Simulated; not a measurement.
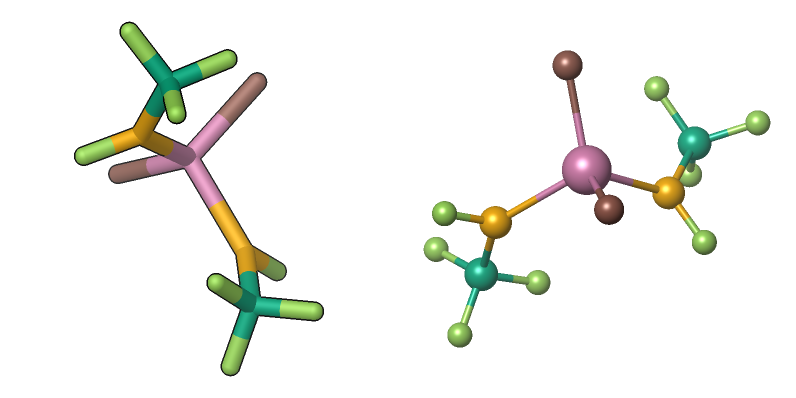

Two views of one molecule. Colours: carbon teal, nitrogen orange, titanium pink, fluorine brown, hydrogen green.

The species is neutral and a spin singlet. Computed geometry: PBE-D4/def2-SVP optimisation. No frequency run is at hand to confirm it as a minimum.

What does the picture show?

Formula C₂H₈F₂N₂Ti. Its SMILES string is `C[NH][Ti]([F])([F])[NH]C`. This geometry has C1 symmetry. Coordination: 2 C tetrahedral; 2 N trigonal planar; 1 Ti tetrahedral.

Timing: the run behind this (15 atoms in its input) needed 14 s on one NVIDIA H100 GPU, with 2 threads (processor not recorded). The GPU was shared, so the time is rough. The program was a development build.
